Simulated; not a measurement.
# C2H7BO2Si: molecular dynamics (part 1 of 3)

The run: molecular dynamics of C2H7BO2Si. Method and program: RKS BHLYP-D4/STO-3G.

It belongs to a series of runs on one base structure; here: dynamics from the start. Figures and captions count atoms from 1; the log counts them from 0 in places.

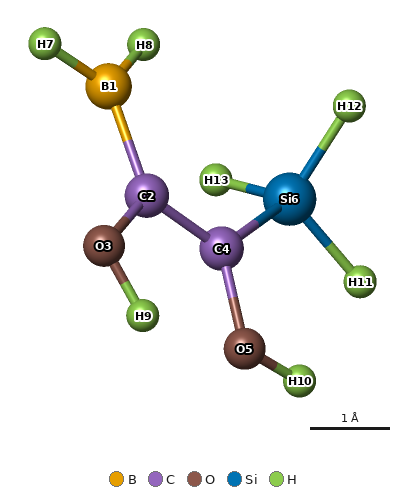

Figure 1. The structure as given in the input (ball-and-stick view, seen at a tilt; atoms are numbered from 1 in the order of the input).

Input file:
```yaml
crystal:
  periodic: [false, false, false]
  atoms:
    - { symbol: B, position_ang: [-1.754136, 0.965939, -0.146939] }
    - { symbol: C, position_ang: [-0.461518, 0.600464, -0.844098] }
    - { symbol: O, position_ang: [-0.240799, 1.056543, -2.161692] }
    - { symbol: C, position_ang: [0.513536, -0.157918, -0.251613] }
    - { symbol: O, position_ang: [1.625392, -0.368298, -1.089309] }
    - { symbol: Si, position_ang: [0.457701, -0.874657, 1.472963] }
    - { symbol: H, position_ang: [-2.561203, 1.613671, -0.676954] }
    - { symbol: H, position_ang: [-1.942916, 0.59243, 0.938402] }
    - { symbol: H, position_ang: [0.673286, 0.675871, -2.368228] }
    - { symbol: H, position_ang: [2.278606, -0.926139, -0.569097] }
    - { symbol: H, position_ang: [1.695445, -1.57858, 1.640927] }
    - { symbol: H, position_ang: [-0.629955, -1.794326, 1.613139] }
    - { symbol: H, position_ang: [0.367061, 0.1602, 2.4574] }
basis:
  gaussian: { orbitals: STO-3G }
hamiltonian:
  xc: { name: BHLYP }
  dispersion: d4
md:
  timestep: 0.5
  n_steps: 250
  ensemble: nvt_langevin
  temperature: 300.0
  initial_velocities: maxwell_boltzmann
  seed: 426469
  friction: 0.01
```

Command:
```bash
dft run input.yaml --threads 1 --pin off --max-ram 2048MiB --backend cpu --events-out ev --progress --plain --runs-dir out
```

The program's output:
```
Engine: dft, aarch64-unknown-linux-gnu
Functional definition: BHLYP
  parameter a = 0.5
  exchange = (1 - a)*b88_x + a*exact_x
  correlation = lyp_c
603 factors; integrals over basis functions are off by at most 2.9e-5 eV
mean field evaluation 1: about -14646.6474 eV, gradient 2.5e1 eV
mean field evaluation 2: about -14646.6811 eV, gradient 2.7e1 eV
mean field evaluation 4: about -14648.8735 eV, gradient 1.9e0 eV
mean field evaluation 8: about -14648.9212 eV, gradient 8.0e-2 eV
mean field evaluation 16: about -14648.9212 eV, gradient 1.7e-5 eV
mean field -14648.92124316 eV, -538.3379262907 hartree, gradient 1.7e-5 eV, S^2 0.000000; 0 other end points of the search recorded, 0 dependent functions left out
the calculation of the forces begins
reference -14648.92138206 eV, -538.3379313951 hartree; 27, 27 occupied and 14, 14 virtual orbitals, 603 factors
md step     0: t =     0.00 fs  T =   276.9 K  F+E_penalty+E_count = -14649.27259147 eV  E_kin = 0.465336 eV  (25 SCF iters)
these checks for a lower state are left out or cut short: starts, cluster_reference, orbital_swaps, neighbouring_geometries, increment
603 factors; integrals over basis functions are off by at most 2.9e-5 eV
mean field -14648.90930551 eV, -538.3374875903 hartree, gradient 1.4e-5 eV, S^2 0.000000; 0 other end points of the search recorded, 0 dependent functions left out
the calculation of the forces begins
reference -14648.90944458 eV, -538.3374927007 hartree; 27, 27 occupied and 14, 14 virtual orbitals, 603 factors
md step     1: t =     0.50 fs  T =   254.4 K  F+E_penalty+E_count = -14649.26060572 eV  E_kin = 0.427460 eV  (30 SCF iters, 3 dispersion substeps)
[... from here on the SCF iterations and repeated set-up lines of each step are left out, up to the last step ...]
md step     2: t =     1.00 fs  T =   236.5 K  F+E_penalty+E_count = -14649.22902404 eV  E_kin = 0.397403 eV  (30 SCF iters, 3 dispersion substeps)
md step     3: t =     1.50 fs  T =   214.5 K  F+E_penalty+E_count = -14649.18712965 eV  E_kin = 0.360502 eV  (30 SCF iters, 3 dispersion substeps)
md step     4: t =     2.00 fs  T =   194.8 K  F+E_penalty+E_count = -14649.14562910 eV  E_kin = 0.327334 eV  (30 SCF iters, 3 dispersion substeps)
md step     5: t =     2.50 fs  T =   186.6 K  F+E_penalty+E_count = -14649.11083454 eV  E_kin = 0.313562 eV  (30 SCF iters, 3 dispersion substeps)
md step     6: t =     3.00 fs  T =   175.5 K  F+E_penalty+E_count = -14649.08770413 eV  E_kin = 0.294888 eV  (30 SCF iters, 3 dispersion substeps)
md step     7: t =     3.50 fs  T =   181.4 K  F+E_penalty+E_count = -14649.07780482 eV  E_kin = 0.304769 eV  (30 SCF iters, 3 dispersion substeps)
md step     8: t =     4.00 fs  T =   181.4 K  F+E_penalty+E_count = -14649.07744072 eV  E_kin = 0.304870 eV  (30 SCF iters, 3 dispersion substeps)
md step     9: t =     4.50 fs  T =   193.7 K  F+E_penalty+E_count = -14649.08279529 eV  E_kin = 0.325493 eV  (30 SCF iters, 3 dispersion substeps)
md step    10: t =     5.00 fs  T =   206.1 K  F+E_penalty+E_count = -14649.08937472 eV  E_kin = 0.346407 eV  (30 SCF iters, 3 dispersion substeps)
md step    11: t =     5.50 fs  T =   209.8 K  F+E_penalty+E_count = -14649.08947274 eV  E_kin = 0.352561 eV  (30 SCF iters, 3 dispersion substeps)
md step    12: t =     6.00 fs  T =   201.8 K  F+E_penalty+E_count = -14649.07690999 eV  E_kin = 0.339048 eV  (30 SCF iters, 3 dispersion substeps)
md step    13: t =     6.50 fs  T =   193.9 K  F+E_penalty+E_count = -14649.04919207 eV  E_kin = 0.325886 eV  (30 SCF iters, 3 dispersion substeps)
md step    14: t =     7.00 fs  T =   164.3 K  F+E_penalty+E_count = -14649.01233589 eV  E_kin = 0.276135 eV  (30 SCF iters, 3 dispersion substeps)
md step    15: t =     7.50 fs  T =   141.4 K  F+E_penalty+E_count = -14648.97788522 eV  E_kin = 0.237625 eV  (30 SCF iters, 3 dispersion substeps)
md step    16: t =     8.00 fs  T =   132.0 K  F+E_penalty+E_count = -14648.95432841 eV  E_kin = 0.221835 eV  (23 SCF iters, 3 dispersion substeps)
md step    17: t =     8.50 fs  T =   129.8 K  F+E_penalty+E_count = -14648.94702631 eV  E_kin = 0.218130 eV  (26 SCF iters, 3 dispersion substeps)
md step    18: t =     9.00 fs  T =   131.1 K  F+E_penalty+E_count = -14648.95622266 eV  E_kin = 0.220380 eV  (23 SCF iters, 3 dispersion substeps)
md step    19: t =     9.50 fs  T =   141.6 K  F+E_penalty+E_count = -14648.97479291 eV  E_kin = 0.237865 eV  (23 SCF iters, 3 dispersion substeps)
md step    20: t =    10.00 fs  T =   150.4 K  F+E_penalty+E_count = -14648.99548258 eV  E_kin = 0.252735 eV  (23 SCF iters, 3 dispersion substeps)
md step    21: t =    10.50 fs  T =   155.1 K  F+E_penalty+E_count = -14649.01411263 eV  E_kin = 0.260556 eV  (23 SCF iters, 3 dispersion substeps)
md step    22: t =    11.00 fs  T =   166.0 K  F+E_penalty+E_count = -14649.02696156 eV  E_kin = 0.278928 eV  (23 SCF iters, 3 dispersion substeps)
md step    23: t =    11.50 fs  T =   167.1 K  F+E_penalty+E_count = -14649.02884555 eV  E_kin = 0.280758 eV  (30 SCF iters, 3 dispersion substeps)
md step    24: t =    12.00 fs  T =   154.5 K  F+E_penalty+E_count = -14649.02089378 eV  E_kin = 0.259666 eV  (30 SCF iters, 3 dispersion substeps)
md step    25: t =    12.50 fs  T =   144.2 K  F+E_penalty+E_count = -14649.00846498 eV  E_kin = 0.242392 eV  (30 SCF iters, 3 dispersion substeps)
md step    26: t =    13.00 fs  T =   138.7 K  F+E_penalty+E_count = -14648.99540284 eV  E_kin = 0.233065 eV  (22 SCF iters, 3 dispersion substeps)
md step    27: t =    13.50 fs  T =   144.5 K  F+E_penalty+E_count = -14648.98523998 eV  E_kin = 0.242784 eV  (23 SCF iters, 3 dispersion substeps)
md step    28: t =    14.00 fs  T =   152.0 K  F+E_penalty+E_count = -14648.98315694 eV  E_kin = 0.255481 eV  (22 SCF iters, 3 dispersion substeps)
md step    29: t =    14.50 fs  T =   156.1 K  F+E_penalty+E_count = -14648.99147320 eV  E_kin = 0.262308 eV  (22 SCF iters, 3 dispersion substeps)
md step    30: t =    15.00 fs  T =   161.7 K  F+E_penalty+E_count = -14649.00850531 eV  E_kin = 0.271673 eV  (22 SCF iters, 3 dispersion substeps)
md step    31: t =    15.50 fs  T =   166.3 K  F+E_penalty+E_count = -14649.03022338 eV  E_kin = 0.279422 eV  (22 SCF iters, 3 dispersion substeps)
md step    32: t =    16.00 fs  T =   192.7 K  F+E_penalty+E_count = -14649.05005171 eV  E_kin = 0.323784 eV  (30 SCF iters, 3 dispersion substeps)
md step    33: t =    16.50 fs  T =   203.7 K  F+E_penalty+E_count = -14649.05980497 eV  E_kin = 0.342377 eV  (30 SCF iters, 3 dispersion substeps)
md step    34: t =    17.00 fs  T =   203.4 K  F+E_penalty+E_count = -14649.05444037 eV  E_kin = 0.341858 eV  (30 SCF iters, 3 dispersion substeps)
md step    35: t =    17.50 fs  T =   189.7 K  F+E_penalty+E_count = -14649.03692664 eV  E_kin = 0.318835 eV  (30 SCF iters, 3 dispersion substeps)
md step    36: t =    18.00 fs  T =   177.7 K  F+E_penalty+E_count = -14649.02012606 eV  E_kin = 0.298521 eV  (30 SCF iters, 3 dispersion substeps)
md step    37: t =    18.50 fs  T =   172.8 K  F+E_penalty+E_count = -14649.01047879 eV  E_kin = 0.290402 eV  (30 SCF iters, 3 dispersion substeps)
md step    38: t =    19.00 fs  T =   164.7 K  F+E_penalty+E_count = -14649.00959486 eV  E_kin = 0.276822 eV  (25 SCF iters, 3 dispersion substeps)
md step    39: t =    19.50 fs  T =   170.9 K  F+E_penalty+E_count = -14649.01662343 eV  E_kin = 0.287123 eV  (30 SCF iters, 3 dispersion substeps)
md step    40: t =    20.00 fs  T =   168.3 K  F+E_penalty+E_count = -14649.02448346 eV  E_kin = 0.282738 eV  (30 SCF iters, 3 dispersion substeps)
md step    41: t =    20.50 fs  T =   172.2 K  F+E_penalty+E_count = -14649.02850276 eV  E_kin = 0.289321 eV  (30 SCF iters, 3 dispersion substeps)
md step    42: t =    21.00 fs  T =   172.0 K  F+E_penalty+E_count = -14649.02579413 eV  E_kin = 0.288944 eV  (30 SCF iters, 3 dispersion substeps)
md step    43: t =    21.50 fs  T =   169.8 K  F+E_penalty+E_count = -14649.01557201 eV  E_kin = 0.285247 eV  (30 SCF iters, 3 dispersion substeps)
md step    44: t =    22.00 fs  T =   158.2 K  F+E_penalty+E_count = -14649.00157207 eV  E_kin = 0.265760 eV  (23 SCF iters, 3 dispersion substeps)
md step    45: t =    22.50 fs  T =   145.2 K  F+E_penalty+E_count = -14648.98979799 eV  E_kin = 0.244010 eV  (24 SCF iters, 3 dispersion substeps)
md step    46: t =    23.00 fs  T =   144.6 K  F+E_penalty+E_count = -14648.98573268 eV  E_kin = 0.242967 eV  (23 SCF iters, 3 dispersion substeps)
md step    47: t =    23.50 fs  T =   144.8 K  F+E_penalty+E_count = -14648.99160566 eV  E_kin = 0.243276 eV  (23 SCF iters, 3 dispersion substeps)
md step    48: t =    24.00 fs  T =   161.9 K  F+E_penalty+E_count = -14649.00755086 eV  E_kin = 0.272127 eV  (30 SCF iters, 3 dispersion substeps)
md step    49: t =    24.50 fs  T =   170.4 K  F+E_penalty+E_count = -14649.03018515 eV  E_kin = 0.286406 eV  (30 SCF iters, 3 dispersion substeps)
md step    50: t =    25.00 fs  T =   195.5 K  F+E_penalty+E_count = -14649.05420448 eV  E_kin = 0.328431 eV  (30 SCF iters, 3 dispersion substeps)
md step    51: t =    25.50 fs  T =   210.2 K  F+E_penalty+E_count = -14649.07240170 eV  E_kin = 0.353151 eV  (30 SCF iters, 3 dispersion substeps)
md step    52: t =    26.00 fs  T =   221.6 K  F+E_penalty+E_count = -14649.08158692 eV  E_kin = 0.372348 eV  (30 SCF iters, 3 dispersion substeps)
md step    53: t =    26.50 fs  T =   217.9 K  F+E_penalty+E_count = -14649.08163022 eV  E_kin = 0.366225 eV  (30 SCF iters, 3 dispersion substeps)
md step    54: t =    27.00 fs  T =   203.4 K  F+E_penalty+E_count = -14649.07706452 eV  E_kin = 0.341863 eV  (30 SCF iters, 3 dispersion substeps)
md step    55: t =    27.50 fs  T =   211.4 K  F+E_penalty+E_count = -14649.07239229 eV  E_kin = 0.355173 eV  (30 SCF iters, 3 dispersion substeps)
md step    56: t =    28.00 fs  T =   199.4 K  F+E_penalty+E_count = -14649.07077407 eV  E_kin = 0.335070 eV  (25 SCF iters, 3 dispersion substeps)
md step    57: t =    28.50 fs  T =   204.7 K  F+E_penalty+E_count = -14649.07570000 eV  E_kin = 0.343940 eV  (30 SCF iters, 3 dispersion substeps)
md step    58: t =    29.00 fs  T =   221.1 K  F+E_penalty+E_count = -14649.08787816 eV  E_kin = 0.371456 eV  (30 SCF iters, 3 dispersion substeps)
md step    59: t =    29.50 fs  T =   225.1 K  F+E_penalty+E_count = -14649.10422391 eV  E_kin = 0.378179 eV  (30 SCF iters, 3 dispersion substeps)
md step    60: t =    30.00 fs  T =   219.1 K  F+E_penalty+E_count = -14649.12063277 eV  E_kin = 0.368101 eV  (30 SCF iters, 3 dispersion substeps)
md step    61: t =    30.50 fs  T =   221.5 K  F+E_penalty+E_count = -14649.13503727 eV  E_kin = 0.372122 eV  (30 SCF iters, 3 dispersion substeps)
md step    62: t =    31.00 fs  T =   218.6 K  F+E_penalty+E_count = -14649.14464326 eV  E_kin = 0.367263 eV  (30 SCF iters, 3 dispersion substeps)
md step    63: t =    31.50 fs  T =   215.0 K  F+E_penalty+E_count = -14649.14707724 eV  E_kin = 0.361279 eV  (30 SCF iters, 3 dispersion substeps)
md step    64: t =    32.00 fs  T =   218.4 K  F+E_penalty+E_count = -14649.13991868 eV  E_kin = 0.367014 eV  (30 SCF iters, 3 dispersion substeps)
md step    65: t =    32.50 fs  T =   191.0 K  F+E_penalty+E_count = -14649.12330461 eV  E_kin = 0.321030 eV  (30 SCF iters, 3 dispersion substeps)
md step    66: t =    33.00 fs  T =   181.8 K  F+E_penalty+E_count = -14649.09922923 eV  E_kin = 0.305445 eV  (30 SCF iters, 3 dispersion substeps)
md step    67: t =    33.50 fs  T =   175.7 K  F+E_penalty+E_count = -14649.07235656 eV  E_kin = 0.295321 eV  (30 SCF iters, 3 dispersion substeps)
md step    68: t =    34.00 fs  T =   153.1 K  F+E_penalty+E_count = -14649.04907608 eV  E_kin = 0.257204 eV  (30 SCF iters, 3 dispersion substeps)
md step    69: t =    34.50 fs  T =   137.4 K  F+E_penalty+E_count = -14649.03519816 eV  E_kin = 0.230897 eV  (24 SCF iters, 3 dispersion substeps)
md step    70: t =    35.00 fs  T =   139.4 K  F+E_penalty+E_count = -14649.03244091 eV  E_kin = 0.234291 eV  (23 SCF iters, 3 dispersion substeps)
md step    71: t =    35.50 fs  T =   129.6 K  F+E_penalty+E_count = -14649.03612747 eV  E_kin = 0.217813 eV  (30 SCF iters, 3 dispersion substeps)
md step    72: t =    36.00 fs  T =   129.9 K  F+E_penalty+E_count = -14649.04258700 eV  E_kin = 0.218313 eV  (30 SCF iters, 3 dispersion substeps)
md step    73: t =    36.50 fs  T =   135.7 K  F+E_penalty+E_count = -14649.04994075 eV  E_kin = 0.228030 eV  (30 SCF iters, 3 dispersion substeps)
md step    74: t =    37.00 fs  T =   143.5 K  F+E_penalty+E_count = -14649.05168816 eV  E_kin = 0.241133 eV  (26 SCF iters, 3 dispersion substeps)
md step    75: t =    37.50 fs  T =   145.2 K  F+E_penalty+E_count = -14649.04315027 eV  E_kin = 0.243955 eV  (30 SCF iters, 3 dispersion substeps)
md step    76: t =    38.00 fs  T =   127.4 K  F+E_penalty+E_count = -14649.02556143 eV  E_kin = 0.214139 eV  (30 SCF iters, 3 dispersion substeps)
md step    77: t =    38.50 fs  T =   116.0 K  F+E_penalty+E_count = -14649.00877777 eV  E_kin = 0.194952 eV  (30 SCF iters, 3 dispersion substeps)
md step    78: t =    39.00 fs  T =   109.8 K  F+E_penalty+E_count = -14649.00170098 eV  E_kin = 0.184577 eV  (23 SCF iters, 3 dispersion substeps)
md step    79: t =    39.50 fs  T =   110.6 K  F+E_penalty+E_count = -14649.00673610 eV  E_kin = 0.185863 eV  (23 SCF iters, 3 dispersion substeps)
md step    80: t =    40.00 fs  T =   117.6 K  F+E_penalty+E_count = -14649.02355872 eV  E_kin = 0.197638 eV  (23 SCF iters, 3 dispersion substeps)
md step    81: t =    40.50 fs  T =   141.2 K  F+E_penalty+E_count = -14649.04891250 eV  E_kin = 0.237213 eV  (30 SCF iters, 3 dispersion substeps)
md step    82: t =    41.00 fs  T =   153.9 K  F+E_penalty+E_count = -14649.07336544 eV  E_kin = 0.258555 eV  (30 SCF iters, 3 dispersion substeps)
md step    83: t =    41.50 fs  T =   155.2 K  F+E_penalty+E_count = -14649.09102523 eV  E_kin = 0.260764 eV  (30 SCF iters, 3 dispersion substeps)
md step    84: t =    42.00 fs  T =   157.3 K  F+E_penalty+E_count = -14649.10097333 eV  E_kin = 0.264372 eV  (30 SCF iters, 3 dispersion substeps)
md step    85: t =    42.50 fs  T =   156.7 K  F+E_penalty+E_count = -14649.10371821 eV  E_kin = 0.263271 eV  (30 SCF iters, 3 dispersion substeps)
md step    86: t =    43.00 fs  T =   160.3 K  F+E_penalty+E_count = -14649.10242090 eV  E_kin = 0.269423 eV  (30 SCF iters, 3 dispersion substeps)
md step    87: t =    43.50 fs  T =   158.5 K  F+E_penalty+E_count = -14649.10150556 eV  E_kin = 0.266389 eV  (30 SCF iters, 3 dispersion substeps)
md step    88: t =    44.00 fs  T =   177.1 K  F+E_penalty+E_count = -14649.10298737 eV  E_kin = 0.297519 eV  (30 SCF iters, 3 dispersion substeps)
md step    89: t =    44.50 fs  T =   190.2 K  F+E_penalty+E_count = -14649.10602937 eV  E_kin = 0.319615 eV  (30 SCF iters, 3 dispersion substeps)
md step    90: t =    45.00 fs  T =   187.1 K  F+E_penalty+E_count = -14649.10735819 eV  E_kin = 0.314464 eV  (30 SCF iters, 3 dispersion substeps)
md step    91: t =    45.50 fs  T =   181.9 K  F+E_penalty+E_count = -14649.10435467 eV  E_kin = 0.305578 eV  (30 SCF iters, 3 dispersion substeps)
md step    92: t =    46.00 fs  T =   177.1 K  F+E_penalty+E_count = -14649.09630955 eV  E_kin = 0.297548 eV  (30 SCF iters, 3 dispersion substeps)
md step    93: t =    46.50 fs  T =   174.2 K  F+E_penalty+E_count = -14649.08571175 eV  E_kin = 0.292720 eV  (26 SCF iters, 3 dispersion substeps)
md step    94: t =    47.00 fs  T =   167.7 K  F+E_penalty+E_count = -14649.07570061 eV  E_kin = 0.281809 eV  (30 SCF iters, 3 dispersion substeps)
md step    95: t =    47.50 fs  T =   177.3 K  F+E_penalty+E_count = -14649.06829805 eV  E_kin = 0.297878 eV  (30 SCF iters, 3 dispersion substeps)
md step    96: t =    48.00 fs  T =   192.2 K  F+E_penalty+E_count = -14649.06322750 eV  E_kin = 0.322893 eV  (30 SCF iters, 3 dispersion substeps)
md step    97: t =    48.50 fs  T =   189.5 K  F+E_penalty+E_count = -14649.05828620 eV  E_kin = 0.318483 eV  (30 SCF iters, 3 dispersion substeps)
md step    98: t =    49.00 fs  T =   186.1 K  F+E_penalty+E_count = -14649.05033165 eV  E_kin = 0.312723 eV  (30 SCF iters, 3 dispersion substeps)
md step    99: t =    49.50 fs  T =   188.3 K  F+E_penalty+E_count = -14649.03625505 eV  E_kin = 0.316403 eV  (30 SCF iters, 3 dispersion substeps)
md step   100: t =    50.00 fs  T =   183.9 K  F+E_penalty+E_count = -14649.01154944 eV  E_kin = 0.309082 eV  (30 SCF iters, 3 dispersion substeps)
md step   101: t =    50.50 fs  T =   162.5 K  F+E_penalty+E_count = -14648.97994085 eV  E_kin = 0.273137 eV  (30 SCF iters, 3 dispersion substeps)
md step   102: t =    51.00 fs  T =   154.3 K  F+E_penalty+E_count = -14648.95189881 eV  E_kin = 0.259248 eV  (30 SCF iters, 3 dispersion substeps)
md step   103: t =    51.50 fs  T =   133.4 K  F+E_penalty+E_count = -14648.93516367 eV  E_kin = 0.224235 eV  (22 SCF iters, 3 dispersion substeps)
md step   104: t =    52.00 fs  T =   131.6 K  F+E_penalty+E_count = -14648.93230940 eV  E_kin = 0.221095 eV  (22 SCF iters, 3 dispersion substeps)
md step   105: t =    52.50 fs  T =   141.3 K  F+E_penalty+E_count = -14648.94175564 eV  E_kin = 0.237520 eV  (23 SCF iters, 3 dispersion substeps)
md step   106: t =    53.00 fs  T =   157.9 K  F+E_penalty+E_count = -14648.95883796 eV  E_kin = 0.265352 eV  (30 SCF iters, 3 dispersion substeps)
md step   107: t =    53.50 fs  T =   169.6 K  F+E_penalty+E_count = -14648.97460972 eV  E_kin = 0.284956 eV  (30 SCF iters, 3 dispersion substeps)
```

The BHLYP-D4/STO-3G dynamics run behind this (13 atoms in its input) took 21 min (wall time) on one thread of Arm Neoverse N1, with a peak memory of 0.12 GiB. The host was shared, and the program was a development build.
